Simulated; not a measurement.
**GeF2 (model cell, started as CdI2 type): phonon inputs changed**

Which inputs matter for the phonons of GeF2 (model cell, started as CdI2 type), and which break the run?

Main program and level: unnamed code; DFT PBEsol, scalar-relativistic, plane waves, PAW.

The structure was built from a prototype and need not be the compound's stable phase.

## (1) The starting structure

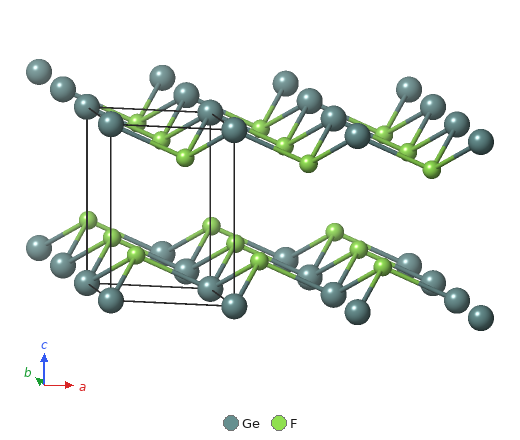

The starting structure, seen slightly off an axis (germanium teal, fluorine green). 3×3×1 cells are drawn. Bonds to atoms that aren't drawn are left out. Some periodic images of atoms are drawn too.

## (2) Zone-centre response

The cell comes from relaxations at this level that are not shown. The zone centre comes first: it holds the modes that light can see, as far as symmetry allows. The response to a homogeneous field gives the Born charges and the dielectric tensor, and its change with displacement the Raman tensors.

Input file input.yaml:

```yaml
crystal:
  lattice:
    - [3.5375511125, 0.0, 0.0]
    - [-1.7687755563, 3.0636091306, 0.0]
    - [0.0, 0.0, 4.8089206362]
  atoms:
    - { symbol: Ge, position: [0.0, 0.0, 0.0] }
    - { symbol: F, position: [0.3333333333, 0.6666666667, 0.2018225846] }
    - { symbol: F, position: [0.6666666667, 0.3333333333, 0.7981774154] }
kpoints:
  mp_grid: { grid: [9, 9, 6] }
hamiltonian:
  xc: pbesol
scf:
  occupations: { method: fixed }
output:
  eigenvalues: true
phonons:
  method: dfpt
  dielectric: true
  rigid_motions: translations
  raman: true
```

Started as:

```bash
$ dft run input.yaml --threads 4 --pin off --max-ram 7168MiB --backend cpu --events-out ev --progress --plain --runs-dir out
```

Numbers of over 12 decimals in the logs are rounded to 6 here.

The log of the run:

```text
Engine: dft, x86_64-unknown-linux-gnu
Pseudopotentials: kind: paw
Pseudopotential: Ge, paw, valence charge 14, recommended cutoff 420 eV (normal), Ge.paw
Pseudopotential: F, paw, valence charge 7, recommended cutoff 420 eV (normal), F.paw
Functional definition: PBEsol
  exchange = pbesol_x
  correlation = pbesol_c
Crystal: 3 atoms, lattice volume = 52.118 Å³
Basis set: ecut = 420 eV, 995 PW (Γ), exchange–correlation on 48×48×72 points (8 copies of the dense FFT grid, shifted against one another)
Bands: 18, of which v1, the nominal top of the filled ones, is band 14 counted from 1 (13 counted from 0)
Symmetry: 12 space group operations
k-points: 140 of 486 (irreducible under 2 space group operations, time reversal used)
Non-local potential: Ge, projectors of the file, l = 0: 2, l = 1: 2, l = 2: 3, l = 3: 1
Non-local potential: F, projectors of the file, l = 0: 2, l = 1: 2, l = 2: 1
PAW form: soft (Blöchl's): semilocal exchange-correlation on the pseudo side does not see the compensation charge
PAW frozen core: Ge, regenerated for the run's functional, and the local potential with it (the file was generated under x = pbe(κ = 0.804, μ = 0.219515), c = pbe(β = 0.066725))
PAW frozen core: F, regenerated for the run's functional, and the local potential with it (the file was generated under x = pbe(κ = 0.804, μ = 0.219515), c = pbe(β = 0.066725))
PAW one-centre angular grid: Ge, 590 points (default); XC on 64 Gauss nodes
PAW one-centre angular grid: F, 110 points (default); XC on 64 Gauss nodes
Initial density: superposition of atomic densities (neutral atoms: chi_scale 0, normalization atom), corrected by the library's trained network
Initial wavefunctions: pseudopotential atomic-orbital guess
Functional: x = pbesol(κ = 0.804, μ = 0.123457), c = pbesol(β = 0.046)
SCF iter   1: F=—  HF=-5854.248183 eV  |F-HF|=—  |Δ(HF+E_count)|=         —  Δρ=9.04e-3  dr2=2.34e-2  ethr=1.77e-3  ⟨swp⟩=4.0  Hψ=10616  notcnv=0  defer=251
preconditioner: auto → Resta (q_TF=auto, 2.460 Å⁻¹)  ε∞=2.9  [insulator: Δε(μ)=2.121 eV  Ē_g=19.967 eV  n_scr=20 (ndim 8)  ℏωp=27.2 eV  f_vac=0.274  ε∞_Penn≈2.9]
SCF iter   2: F=—  HF=-5854.243574 eV  |F-HF|=—  |Δ(HF+E_count)|=   4.61e-3  Δρ=2.79e-3  dr2=2.23e-3  ethr=8.35e-5  ⟨swp⟩=2.1  Hψ=4871  notcnv=0  defer=272
SCF iter   3: F=—  HF=-5854.243382 eV  |F-HF|=—  |Δ(HF+E_count)|=   1.92e-4  Δρ=1.12e-3  dr2=2.50e-4  ethr=7.95e-6  ⟨swp⟩=2.0  Hψ=3617  notcnv=0  defer=272
SCF iter   4: F=—  HF=-5854.243823 eV  |F-HF|=—  |Δ(HF+E_count)|=   4.42e-4  Δρ=1.56e-4  dr2=1.14e-5  ethr=8.92e-7  ⟨swp⟩=2.0  Hψ=3788  notcnv=0  defer=272
SCF iter   5: F=—  HF=-5854.243843 eV  |F-HF|=—  |Δ(HF+E_count)|=   1.93e-5  Δρ=7.40e-5  dr2=2.72e-6  ethr=4.05e-8  ⟨swp⟩=2.0  Hψ=4472  notcnv=0  defer=140
SCF iter   6: F=—  HF=-5854.243850 eV  |F-HF|=—  |Δ(HF+E_count)|=   7.27e-6  Δρ=1.63e-5  dr2=1.30e-7  ethr=9.72e-9  ⟨swp⟩=2.0  Hψ=4480  notcnv=0  defer=138
SCF iter   7: F=—  HF=-5854.243850 eV  |F-HF|=—  |Δ(HF+E_count)|=   1.42e-7  Δρ=3.09e-6  dr2=4.40e-9  ethr=4.63e-10  ⟨swp⟩=2.0  Hψ=4480  notcnv=0  defer=139
SCF iter   8: F=—  HF=-5854.243850 eV  |F-HF|=—  |Δ(HF+E_count)|=   5.83e-9  Δρ=4.71e-7  dr2=1.09e-10  ethr=1.57e-11  ⟨swp⟩=2.0  Hψ=3526  notcnv=0  defer=139
SCF iter   9: F=-5854.243850 eV  HF=-5854.243850 eV  |F-HF|=8.19e-12  |Δ(HF+E_count)|=  1.24e-10  Δρ=1.27e-7  dr2=6.44e-12  ethr=1.00e-12  ⟨swp⟩=8.3  Hψ=13577  notcnv=0
SCF 1 converged in 9 iterations: F = -5854.243850 eV  dr2 = 6.44e-12
  greatest PAW one-centre occupation: 0.999 electrons in one spin orbital (limit 2), on the Ge atom at site 0 (counted from 0), in its partial waves of l = 2
NSCF: frozen V_eff on 4 k-points
DFPT response loops at Γ: preconditioner auto → none (the input reference at scf.mixing.eps_inf says where Resta's filter doesn't serve); β = 0.50; Broyden in place of MSR1
── the response to a field inside a basis, on 10×10×6 k-points: an SCF that follows is theirs, and a resumed run solves both again ──
Bands: 15, of which v1, the nominal top of the filled ones, is band 14 counted from 1 (13 counted from 0)
k-points: 165 of 600 (irreducible under 4 space group operations)
Initial density: handed on by an earlier stage of this run
Initial wavefunctions: pseudopotential atomic-orbital guess (no wavefunctions were taken with the density)
Eigensolver: Dense (165 Hₖ)
SCF iter   1: F=—  HF=-5854.245478 eV  |F-HF|=—  |Δ(HF+E_count)|=         —  Δρ=6.10e-4  dr2=3.32e-5  ethr=1.00e-1
preconditioner: auto → Resta (q_TF=auto, 2.460 Å⁻¹)  ε∞=3.4  [insulator: Δε(μ)=2.308 eV  Ē_g=17.454 eV  n_scr=20 (ndim 8)  ℏωp=27.2 eV  f_vac=0.276  ε∞_Penn≈3.4]
SCF iter   2: F=—  HF=-5854.245477 eV  |F-HF|=—  |Δ(HF+E_count)|=   1.63e-6  Δρ=2.55e-4  dr2=1.32e-5  ethr=1.19e-7
SCF iter   3: F=—  HF=-5854.245478 eV  |F-HF|=—  |Δ(HF+E_count)|=   1.05e-6  Δρ=1.28e-4  dr2=1.48e-6  ethr=4.71e-8
SCF iter   4: F=—  HF=-5854.245478 eV  |F-HF|=—  |Δ(HF+E_count)|=   4.08e-7  Δρ=5.45e-6  dr2=1.44e-8  ethr=5.29e-9
SCF iter   5: F=—  HF=-5854.245478 eV  |F-HF|=—  |Δ(HF+E_count)|=   7.67e-9  Δρ=3.25e-6  dr2=4.98e-9  ethr=5.15e-11
SCF iter   6: F=—  HF=-5854.245478 eV  |F-HF|=—  |Δ(HF+E_count)|=  4.99e-10  Δρ=1.13e-6  dr2=8.03e-10  ethr=1.78e-11
SCF iter   7: F=-5854.245478 eV  HF=-5854.245478 eV  |F-HF|=2.46e-11  |Δ(HF+E_count)|=  2.08e-10  Δρ=2.03e-7  dr2=4.16e-11  ethr=2.87e-12
SCF 1 converged in 7 iterations: F = -5854.245478 eV  dr2 = 4.16e-11
DFPT response loops at Γ: mixed as the last ones told, above
DFPT response loops at Γ: mixed as the last ones told, above
DFPT response loops at Γ: mixed as the last ones told, above
SCF converged after 9 iterations
Free energy (F): -5854.243850 eV
Harris-Foulkes:  -5854.243850 eV  (|F-HF|=8.19e-12)
Internal energy: -5854.243850 eV  (E = F + TS)
E sigma→0 (E₀):  -5854.243850 eV
Fermi energy:    2.706672 eV
--- Per-component energies (eV) ---
  E_band       = -305.680958
  E_kinetic    = 518.472489
  E_local      = -4163.161389  (includes V_loc(G=0)·N_el)
  E_nonlocal   = 559.731170
  E_hartree    = 1735.922432
  E_xc         = -230.926481
  E_vxc        = -265.396480  (∫ρ·V_xc dr)
  E_paw        = -2356.648287  (= ΣΔE_a)
  E_vpaw       = -427.176233  (= ΣTr[D̂ρ^β])
  E_aug_tail   = 0.004588  (compensation charges beyond the density's cutoff)
  E_ewald      = -1918.641194
  E_core_change = 1.002821  (= ΣΔE_core)
  E_smearing   = -0.000000  (= −TS)
  E_closure    = -0.000000  (closes the sum)
  Σ components = -5854.243850   (vs F -5854.243850, Δ=0.00e0)
--- Band table (eV; the first three rows and the last of 140) ---
  k-point 0: bands = [... 10 lower, -0.9692, -0.9692, -0.0928, 0.2574, 5.6498, 9.0985, 9.0985, 10.6482]
  k-point 1: bands = [... 10 lower, -0.9738, -0.9738, -0.3007, 0.5017, 5.4472, 9.0946, 9.0946, 11.1459]
  k-point 2: bands = [... 10 lower, -0.9852, -0.9852, -0.5206, 0.8041, 5.0820, 9.0869, 9.0869, 12.3401]
  k-point 139: bands = [... 10 lower, -1.1724, -0.4143, -0.2536, 2.3127, 6.7117, 7.8610, 9.3930, 12.5510]
--- Phonons (Γ-DFPT): 4 representative perturbations + reference, on 140 of 486 k-points (Σ response iterations 15) ---
  k mesh reduced under 2 symmetry operations, with k and −k counted as one. Each operation leaves every solved perturbation unchanged. A smaller set is not considered because the run solves the response to a homogeneous field
  ASR residual: 1.016e-4 → 0.000e0 eV/Å²; symmetrization residual: 3.691e-6 eV/Å²
  ASR residual per site (eV/Å²): 1.31e-5 1.02e-4 1.02e-4
  Γ frequencies (cm⁻¹): -164.24 -164.24 0.00 0.00 0.00 223.61 223.61 237.11 261.07
  ε∞ (high-frequency dielectric tensor):
        3.462666    -0.000000    -0.000000
       -0.000000     3.462666     0.000000
       -0.000000     0.000000     2.185743
  softest optical mode at Γ: -164.24 cm⁻¹; the repairs (sum rule, projections) moved no ω² at Γ by more than (1.39 cm⁻¹)²
  Born effective charges Z* (e; rows j = field, columns β = displacement):
    site 0:
         4.05507   -0.00000   -0.00000
        -0.00000    4.05507    0.00000
        -0.00000    0.00000    1.27229
    site 1:
        -2.02753    0.00000    0.00000
         0.00000   -2.02753   -0.00000
        -0.00000   -0.00000   -0.63614
    site 2:
        -2.02753    0.00000    0.00000
         0.00000   -2.02753   -0.00000
         0.00000   -0.00000   -0.63614
  Z* charge neutrality: 3.655e-5 e pre-enforcement
  k-mesh period / interband length: 31.8 Å / 1.11 Å = 28.63 at k = (0.0000, 0.4444, -0.1667), direct gap 4.056 eV — 14 or more, which is no proof of convergence
  Raman tensors (in the event stream and the table raman_tensors.tsv): an entry may err by 1.5e-2 Å², one of the second-order susceptibility by 1.5e-20 pm/V (basis, points and sum rule); their sum over the sites missed zero by 2.220e-16 Å² ahead of its enforcement
  optical modes at Γ without the LO–TO term, one row a degenerate level:
      ω (cm⁻¹)  modes    IR ((D/Å)²/amu)  static Raman (Å⁴/amu)  depolarisation
       -164.24      2            30.4148                 0.0000               —
        223.61      2             0.0000                 2.9586           0.750
        237.11      1             1.4970                 0.0000               —
        261.07      1             0.0000                14.0693           0.002
  optical modes at Γ + LO–TO along q̂ = [1.0000, 0.0000, 0.0000]:
      ω (cm⁻¹)  modes    IR ((D/Å)²/amu)  static Raman (Å⁴/amu)  depolarisation
       -164.24      1            15.2074                 0.0000               —
        223.61      2             0.0000                 2.9586           0.750
        237.11      1             1.4970                 0.0000               —
        261.07      1             0.0000                14.0693           0.002
        390.84      1            15.2074                 0.0000               —
  optical modes at Γ + LO–TO along q̂ = [0.0000, 1.0000, 0.0000]:
      ω (cm⁻¹)  modes    IR ((D/Å)²/amu)  static Raman (Å⁴/amu)  depolarisation
       -164.24      1            15.2074                 0.0000               —
        223.61      2             0.0000                 2.9586           0.750
        237.11      1             1.4970                 0.0000               —
        261.07      1             0.0000                14.0693           0.002
        390.84      1            15.2074                 0.0000               —
  optical modes at Γ + LO–TO along q̂ = [0.0000, 0.0000, 1.0000]:
      ω (cm⁻¹)  modes    IR ((D/Å)²/amu)  static Raman (Å⁴/amu)  depolarisation
       -164.24      2            30.4148                 0.0000               —
        223.61      2             0.0000                 2.9586           0.750
        261.07      1             0.0000                14.0693           0.002
        290.26      1             1.4970                 0.0000               —
```

Wall time 4 min (4 threads of AMD EPYC 7R13 (Zen 3), shared host); peak memory 2 GiB; 15 min of CPU time.

In the SCF lines HF is the Harris–Foulkes energy and dr2 the Hartree energy of the density residual, in eV; the loop may stop once dr2 is under the threshold and the program's other checks hold. Hψ counts applications of the Hamiltonian.

Numbers from this step:

```yaml
gap_on_the_k_mesh: 2.205 eV
volume_per_atom: 17.37 Å³
sum_rule_residual_before_enforcement: 1.02e-4 eV/Å²
miss_of_the_charge_sum_rule: 3.66e-5 e
point_group: -3m
highest_optical_mode_at_the_zone_centre_no_lo_to_term: 261.1 cm⁻¹
lowest_optical_zone_centre_mode: -164.2 cm⁻¹
mean_high_frequency_dielectric_constant: 3.037
largest_born_charge_third_of_the_trace: 3.127 e
top_of_the_zone_centre_spectrum_with_the_field: 390.8 cm⁻¹
```

Without the LO-TO term. Patterns of degenerate modes are one choice out of their space. Modes at Γ, with each element's share of the kinetic energy (negative means imaginary):

```csv
mode,frequency (cm⁻¹),symmetry,Ge %,F %
1,-164.2,Eu,34,66
2,-164.2,Eu,34,66
3,0.0,acoustic,66,34
4,0.0,acoustic,66,34
5,0.0,acoustic,66,34
6,223.6,Eg,0,100
7,223.6,Eg,0,100
8,237.1,A2u,34,66
9,261.1,A1g,0,100
```

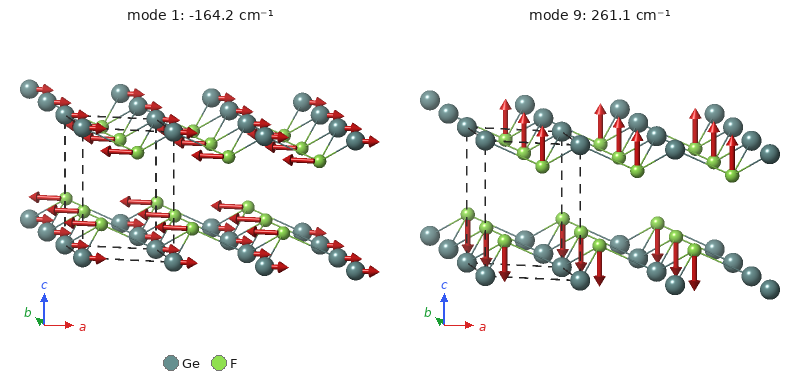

Displacement patterns of modes 1 and 9 at Γ; arrows are exaggerated. Bonds to atoms that aren't drawn are left out. 3×3×1 cells are drawn. Some periodic images of atoms are drawn too.

Before it was imposed, the acoustic sum rule was missed by 1.0e-4 eV/Å² and the charge sum rule by 3.7e-5 e. Small misses are needed for a sound result but don't prove that mesh and cutoff are converged. The lowest optical mode is imaginary, 164.2i cm⁻¹, so the energy falls along it.

## (3) Phonons on a q mesh

Stability and thermal properties need the whole zone. Linear response on a 3×3×2 q mesh gives force constants as far as a supercell of that size would, and the tensors from the zone-centre run are typed in so that the long-range dipole term is interpolated apart.

input.yaml, the sections that differ from step 2:

```yaml
phonons:
  method: dfpt
  qmesh: [3, 3, 2]
  temperatures: { t_max: 1000, t_step: 50 }
  qpath:
    path:
      - [[0.0, 0.0, 0.0], [0.5, 0.0, 0.0], [0.33333333, 0.33333333, 0.0], [0.0, 0.0, 0.0], [0.0, 0.0, 0.5], [0.5, 0.0, 0.5], [0.33333333, 0.33333333, 0.5], [0.0, 0.0, 0.5]]
      - [[0.5, 0.0, 0.5], [0.5, 0.0, 0.0]]
      - [[0.33333333, 0.33333333, 0.5], [0.33333333, 0.33333333, 0.0]]
    npoints: 10
  non_analytic_term:
    high_frequency_dielectric_tensor: [[3.4627, 0.0, 0.0], [0.0, 3.4627, 0.0], [0.0, 0.0, 2.1857]]
    born_effective_charges:
      - { species: Ge, tensor: [[4.0551, 0.0, 0.0], [0.0, 4.0551, 0.0], [0.0, 0.0, 1.2723]] }
      - { species: F, tensor: [[-2.0275, 0.0, 0.0], [0.0, -2.0275, 0.0], [0.0, 0.0, -0.6361]] }
      - { species: F, tensor: [[-2.0275, 0.0, 0.0], [0.0, -2.0275, 0.0], [0.0, 0.0, -0.6361]] }
    source: "zone-centre run at this cell"
# crystal, kpoints, hamiltonian, scf, output: as in step 2
```

The log of the run:

```text
Warning: phonons: the dynamical matrix that this run interpolates holds no multipole term above the dipole-dipole one, and a site of this crystal is no centre of inversion, so its interpolated transverse optical and acoustic branches and sound speeds can stay off near Gamma, and the density of states and the thermodynamics with them. What a run solves at a wave vector of phonons.qpoints, Gamma apart, where the deck admits one, is free of this, and under fd what a larger phonons.supercell samples
[...]
Crystal: 3 atoms, lattice volume = 52.118 Å³
Basis set: ecut = 420 eV, 995 PW (Γ), exchange–correlation on 48×48×72 points (8 copies of the dense FFT grid, shifted against one another)
Bands: 18, of which v1, the nominal top of the filled ones, is band 14 counted from 1 (13 counted from 0)
Symmetry: 12 space group operations
k-points: 62 of 486
[...]
SCF iter   1: F=—  HF=-5854.248180 eV  |F-HF|=—  |Δ(HF+E_count)|=         —  Δρ=9.04e-3  dr2=2.34e-2  ethr=1.77e-3  ⟨swp⟩=4.0  Hψ=4714  notcnv=0  defer=108
[...]
SCF iter   9: F=-5854.243850 eV  HF=-5854.243850 eV  |F-HF|=9.09e-12  |Δ(HF+E_count)|=  1.06e-10  Δρ=1.16e-7  dr2=5.51e-12  ethr=1.00e-12  ⟨swp⟩=8.2  Hψ=5964  notcnv=0
SCF 1 converged in 9 iterations: F = -5854.243850 eV  dr2 = 5.51e-12
[...]
NSCF: frozen V_eff on 62 k-points
[...]
DFPT response loops at q = (0, 0, 0) (fractional): preconditioner auto → none (the input reference at scf.mixing.eps_inf says where Resta's filter doesn't serve); β = 0.50; Broyden in place of MSR1
[...]
WARN: phonons: 21 modes above zero would be rigid motions if what is in doubt were free, and are counted in the zero-point energy, free energy, entropy and heat capacity. With what each adds to F at 1000 K, by the weight of its row in the mesh: 1.74 cm⁻¹ (-0.000 eV; rigid weight 1.000, of which rotation 0.000), 1.74 cm⁻¹ (-0.000 eV; rigid weight 1.000, of which rotation 0.000), 2.88 cm⁻¹ (-0.000 eV; rigid weight 1.000, of which rotation 0.000), 3.44 cm⁻¹ (-0.000 eV; rigid weight 1.000, of which rotation 0.000), 3.44 cm⁻¹ (-0.000 eV; rigid weight 1.000, of which rotation 0.000), 5.03 cm⁻¹ (-0.000 eV; [rest of the remark cut]
SCF converged after 9 iterations
Free energy (F): -5854.243850 eV
[...]
Internal energy: -5854.243850 eV  (E = F + TS)
E sigma→0 (E₀):  -5854.243850 eV
Fermi energy:    2.706672 eV
[...]
--- Band table (eV; the first three rows and the last of 62) ---
  k-point 0: bands = [... 10 lower, -0.9692, -0.9692, -0.0928, 0.2574, 5.6498, 9.0985, 9.0985, 10.6482]
  k-point 1: bands = [... 10 lower, -0.9738, -0.9738, -0.3007, 0.5017, 5.4472, 9.0946, 9.0946, 11.1459]
  k-point 2: bands = [... 10 lower, -0.9852, -0.9852, -0.5206, 0.8041, 5.0820, 9.0869, 9.0869, 12.3401]
  k-point 61: bands = [... 10 lower, -1.5187, -0.2341, -0.2341, 2.7067, 7.4309, 8.4134, 8.4134, 13.1868]
--- Phonons (Γ-DFPT): 4 representative perturbations + reference (Σ response iterations 16) ---
  ASR residual: 9.033e-5 → 0.000e0 eV/Å²; symmetrization residual: 4.217e-6 eV/Å²
  ASR residual per site (eV/Å²): 1.29e-5 9.03e-5 9.03e-5
  Γ frequencies (cm⁻¹): -164.24 -164.24 0.00 0.00 0.00 223.61 223.61 237.11 261.07
--- Phonons (arbitrary-q DFPT): 6 irreducible q on the 3×3×2 mesh ---
  q = [0.0000, 0.0000, 0.0000] (star 1, of the zone-centre solve; hermiticity 1.64e-6, symmetrization 3.04e-10): -164.24 -164.24 -0.00 0.00 0.00 223.61 223.61 237.11 261.07
  q = [0.0000, 0.0000, -0.5000] (star 1, 4 solved perturbations in 404 linear systems a pass and spin channel, the states on 140 of 486 k-point pairs; hermiticity 1.01e-6, symmetrization 1.55e-9): -161.12 -161.12 8.50 8.50 12.98 221.66 221.66 260.45 290.61
  q = [0.0000, 0.3333, 0.0000] (star 6, 6 solved perturbations on 270 of 486 k-point pairs; hermiticity 7.12e-7, symmetrization 2.14e-9): -192.05 -133.57 62.28 85.72 139.04 180.79 210.70 268.66 361.22
[...]
sum rule: each row above includes the acoustic sum rule's correction from the zone centre's row sums; it moved no ω² by more than (1.14 cm⁻¹)²
  mesh force constants: q→R imaginary residual 2.50e-16; ASR residual 9.033e-5 → 0.000e0 eV/Å²; symmetrization residual 5.329e-15 eV/Å²
  interpolated dispersion: 94 rows × 9 modes
  density of states and harmonic sums: on the 21×21×14 q-mesh, interpolated from the force constants of a 3×3×2 supercell (with the dipole–dipole term of supplied tensors)
  largest difference from the sums on the solved wave vectors: F 1.21e-1 eV, S 1.70e-4 and C_V 4.89e-5 eV/K
  zero-point energy: 0.078611 eV/cell   skipped modes (ω ≤ 0): 1098, of them read as no rigid motion or as one in doubt: 1095 (1.820e0 modes/cell left out, lowest -218.25 cm⁻¹)   rigid motions above zero, counted: 21   left out of the sums: 2.02e-1 of the cell's modes: C_V's classical limit lies that fraction below 3 k_B per atom; for a crystal, a wire or a layer, F and S can be off by more, and a phonons.interpolated_qmesh denser along its periods is the remedy for the sampling
```

The job ended after 1.8 min (4 threads; peak memory 0.91 GiB; 6.7 min of CPU time).

Numbers from this step:

* sum-rule residual before enforcement: 9.03e-5 eV/Å²
* lowest frequency on the path: -218.9 cm⁻¹
* highest frequency on the path or at a solved wavevector: 390.8 cm⁻¹
* lowest mode on the q mesh (acoustic modes at Γ apart): -194.9 cm⁻¹

Frequencies (cm⁻¹) solved at each irreducible wavevector; negative means imaginary. Frequencies by wavevector, by row:

```csv
q in reciprocal lattice units,star,mode 1,mode 2,mode 3,mode 4,mode 5,mode 6,mode 7,mode 8,mode 9
0 0 0,1,-164.2,-164.2,0,0,0,223.6,223.6,237.1,261.1
0 0 -0.5,1,-161.1,-161.1,8.5,8.5,13,221.7,221.7,260.4,290.6
0 0.3333 0,6,-192.1,-133.6,62.3,85.7,139,180.8,210.7,268.7,361.2
0 0.3333 -0.5,6,-192.9,-133.6,67.6,84.2,129.7,182.6,227.9,249.4,335.5
0.3333 0.3333 0,2,-194.9,-101.1,-101.1,58.4,148.3,148.3,233.6,233.6,340.8
0.3333 0.3333 -0.5,2,-191.6,-86.4,-86.4,73,154.8,154.8,222.9,222.9,333.8
```

Symmetry leaves 6 wavevectors to solve. The lowest mode among them, the acoustic zeros apart, lies at q = (0.333, 0.333, 0) and is imaginary, 194.9i cm⁻¹, so the energy falls along it. Between them the interpolated path dips to 219i cm⁻¹.

(Continued in part 2 of 2.)

[Logs are printed without paths, hosts, clocks, repeated set-up lines and the standing remarks that a program may print on its own settings, such as how far it seeks lower states.]

[Hosts, paths, dates, database ids (printed as entryN), source tags and the programs' standing remarks are cut or masked in the printed files.]
